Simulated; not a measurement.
# Pt: single-point calculation

The run: single-point calculation of Pt (P6₃/mmc, 2 atoms in the cell). Method and program: DFT, b3-lyp, plane waves, norm-conserving potentials.

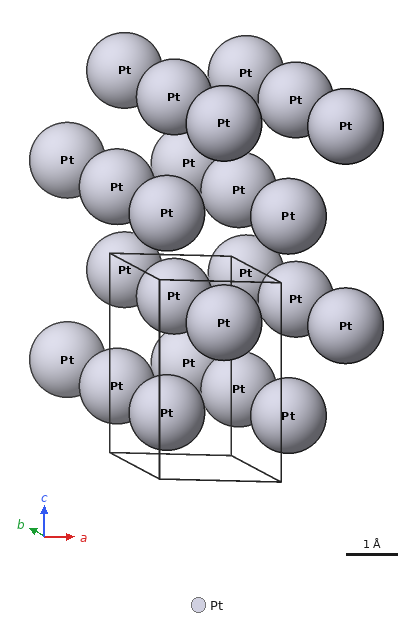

Figure 1. The structure as given in the input (spheres-only view of the cell of the calculation, repeated 2 × 3 × 2, seen slightly off an axis). An atom can appear more than once, as a periodic image.

**Outcome**

- outcome: refused by the program
- space group (tolerance 0.01 Å): P6₃/mmc (194)
- hardware: 1 thread of Arm Neoverse V1, 112 GiB of memory available, shared host

The input was spoiled on purpose: an unknown functional (`hamiltonian.xc`). The program refused the input: “YAML parse error: error: line 15 column 7: hamiltonian.xc: unknown variant `b3-lyp`, expected one of `lda`, `lda-pw`, `pw92`, `pbe`, `pbesol`, `rpbe`, `revpbe`, `blyp`, `pbe0`, `revpbe0`, `b3lyp`, `b3lyp5`, `hse06`, `wpbeh`, `hiss`, `lc_wpbe`, `cam_b3lyp`, `hf`, `r2scan`, `r2scanh`, `r2scan0`, `r2scan50` …”

**The input**
```yaml
crystal:
  lattice:
    - [2.4045094753, 0.0, 0.0]
    - [-1.2022547376, 2.0823662892, 0.0]
    - [0.0, 0.0, 4.0361397156]
  atoms:
    - { symbol: Pt, position: [0.3333333333, 0.6666666667, 0.25] }
    - { symbol: Pt, position: [0.6666666667, 0.3333333333, 0.75] }
kpoints:
  mp_grid: { grid: [16, 16, 9] }
scf:
  occupations: { method: fermi_dirac, width: 0.08 }
  max_iter: 60
hamiltonian:
  xc: b3-lyp
  pseudopotentials: { kind: nc }
output:
  forces: true
  stress: true
  eigenvalues: true
```

Run as:
```bash
dft run input.yaml --threads 1 --pin off --max-ram 2048MiB --backend cpu --events-out ev --progress --plain --runs-dir out
```

**The program's output**
```
Error: YAML parse error: error: line 15 column 7: hamiltonian.xc: unknown variant `b3-lyp`, expected one of `lda`, `lda-pw`, `pw92`, `pbe`, `pbesol`, `rpbe`, `revpbe`, `blyp`, `pbe0`, `revpbe0`, `b3lyp`, `b3lyp5`, `hse06`, `wpbeh`, `hiss`, `lc_wpbe`, `cam_b3lyp`, `hf`, `r2scan`, `r2scanh`, `r2scan0`, `r2scan50`
  --> <input>:15:7
   |
13 |   max_iter: 60
14 | hamiltonian:
15 |   xc: b3-lyp
   |       ^ hamiltonian.xc: unknown variant `b3-lyp`, expected one of `lda`, `lda-pw`, `pw92`, `pbe`, `pbesol`, `rpbe`, `revpbe`, `blyp`, `pbe0`, `revpbe0`, `b3lyp`, `b3lyp5`, `hse06`, `wpbeh`, `hiss`, `lc_wpbe`, `cam_b3lyp`, `hf`, `r2scan`, `r2scanh`, `r2scan0`, `r2scan50`
16 |   pseudopotentials: { kind: nc }
17 | output:
   |
```

The run behind this (2 atoms in its input) lasted 0.03 s of wall time on one thread of Arm Neoverse V1. The machine was shared with other jobs. The program was a development build.
